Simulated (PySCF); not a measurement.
# doublet C3H2O+: levels of theory compared

Wanted: a comparison of 6 runs (U-wB97X/def2-SVPD, UBLYP/def2-SVPD, UCAM-B3LYP/def2-SVPD, UM06-2X/def2-SVPD, UPBE0/def2-SVPD, UTPSS/def2-SVPD) of doublet C3H2O+. The job is set up through a Python script.

Program for the calculation: PySCF 2.14.0.

3 further runs of the same task are left out: 3 set aside as unsound or not needed.

## 1. Starting point

The species is C3H2O+ (6 atoms), meant as a doublet with charge +1. SMILES of the parent species: `O=c1cc1`. The shape is that of a GFN2-xTB optimisation. That shape belongs to the parent species and isn't relaxed for this state.

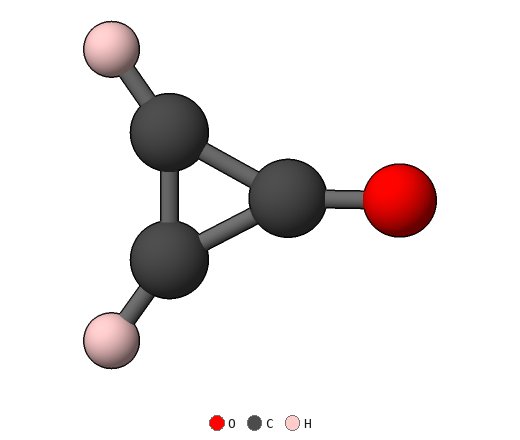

Viewed from a chosen angle; oxygen red, carbon dark grey, hydrogen pink.

## 2. A single-point energy at U-wB97X/def2-SVPD (run 1)

Contents of geometry.xyz:

```xyz
6
C3H2O
O     -0.019610    -1.852770     0.848070
C     -0.007630    -0.771420     0.353250
C      0.593690     0.234860    -0.467590
C     -0.585820     0.517640     0.123230
H      1.362040     0.611780    -1.105630
H     -1.342660     1.259910     0.248680
```

Contents of run.py:

```python
from pyscf import gto, dft

molecule = gto.M(
    atom='geometry.xyz',
    spin=1,
    max_memory=1860,
    charge=1,
    basis='def2-svpd',
    verbose=3,
)

ks = dft.UKS(molecule, xc='wb97x')
ks.conv_tol = 1e-10
ks.grids.level = 5
ks.kernel()
if not ks.converged:
    ks = ks.newton().run(ks.mo_coeff, ks.mo_occ)

e_final = ks.e_tot
print('Final energy', e_final)
```

Run with:

```console
OMP_NUM_THREADS=1 python run.py
```

Output:

```text
converged SCF energy = -190.107600881557  <S^2> = 0.75943429  2S+1 = 2.0094121
Final energy -190.10760088155718
```

Wall time 36 s (1 thread of Intel Xeon Platinum 8488C (Sapphire Rapids), shared host); peak memory 0.51 GiB.

## 3. A single-point energy at UBLYP/def2-SVPD (run 2)

Contents of calc.py:

```python
from pyscf import gto, dft

mol = gto.M(
    atom='''
O     -0.037058    -3.501228     1.602620
C     -0.014419    -1.457773     0.667546
C      1.121912     0.443821    -0.883617
C     -1.107039     0.978198     0.232871
H      2.573883     1.156097    -2.089338
H     -2.537260     2.380885     0.469937
''',
    charge=1,
    verbose=4,
    unit='bohr',
    max_memory=1860,
    spin=1,
    basis='def2-svpd',
)

mf = dft.UKS(mol)
mf.xc = 'blyp'
mf.conv_tol = 1e-10
mf.grids.level = 5
mf.kernel()
if not mf.converged:
    mf = mf.newton().run(mf.mo_coeff, mf.mo_occ)

etot = mf.e_tot
print(f'total energy: {etot:.8f} hartree')
```

Run with:

```console
OMP_NUM_THREADS=1 python calc.py
```

Output:

```text
PySCF version 2.14.0

[... 110 lines left out ...]
converged SCF energy = -190.119110260892  <S^2> = 0.75326634  2S+1 = 2.0032637
total energy: -190.11911026 hartree
```

Run time: 27 s. Hardware: 1 thread of Intel Xeon Platinum 8488C (Sapphire Rapids), shared host; peak memory 0.51 GiB.

Runs 3 to 5 aren't shown in full; the table further down has their settings and results.

## 4. A single-point energy at UTPSS/def2-SVPD (run 6)

Contents of job.py:

```python
from pyscf import gto, dft

mol = gto.M(
    atom='''
O     -0.019610    -1.852770     0.848070
C     -0.007630    -0.771420     0.353250
C      0.593690     0.234860    -0.467590
C     -0.585820     0.517640     0.123230
H      1.362040     0.611780    -1.105630
H     -1.342660     1.259910     0.248680
''',
    max_memory=1860,
    verbose=4,
    basis='def2-svpd',
    charge=1,
    spin=1,
)

mf = dft.UKS(mol)
mf.xc = 'tpss'
mf.conv_tol = 1e-10
mf.grids.level = 5
mf.kernel()
if not mf.converged:
    mf = mf.newton().run(mf.mo_coeff, mf.mo_occ)

etot = mf.e_tot
print('Final energy', etot)
```

Run with:

```console
OMP_NUM_THREADS=1 python job.py
```

Output:

```text
PySCF version 2.14.0

[... 56 lines left out ...]
WARN: HOMO -0.305897868589284 >= LUMO -0.305897868589283
[... 50 lines left out ...]
converged SCF energy = -190.204521483053  <S^2> = 0.75438907  2S+1 = 2.0043843
Final energy -190.2045214830531
```

It took 48 s on 1 thread of Intel Xeon Platinum 8488C (Sapphire Rapids), shared host; peak memory 0.56 GiB.

## 5. The series

```csv
run,level,energy (Eh),HOMO energy (eV),LUMO energy (eV),⟨S²⟩,wall time
1,U-wB97X/def2-SVPD,-190.107601,-18.97,-9.84,0.759,36 s
2,UBLYP/def2-SVPD,-190.119110,-14.78,-13.30,0.753,27 s
3,UCAM-B3LYP/def2-SVPD,-190.066219,-18.02,-10.92,0.759,37 s
4,UM06-2X/def2-SVPD,-190.076247,-17.83,-11.11,0.759,53 s
5,UPBE0/def2-SVPD,-189.945053,-16.63,-12.11,0.758,26 s
6,UTPSS/def2-SVPD,-190.204521,-15.06,-13.20,0.754,48 s
```

## 6. Outcome

| quantity | value |
| --- | --- |
| run 6: total energy | -190.20452 Eh |
| run 6: HOMO energy (highest over α and β) | -15.06 eV |
| run 6: LUMO energy (lowest over α and β) | -13.20 eV |
| run 6: ⟨S²⟩ | 0.754 |

Totals of different functionals can't be ranked against each other. All runs together took 3.8 min, the longest 53 s.
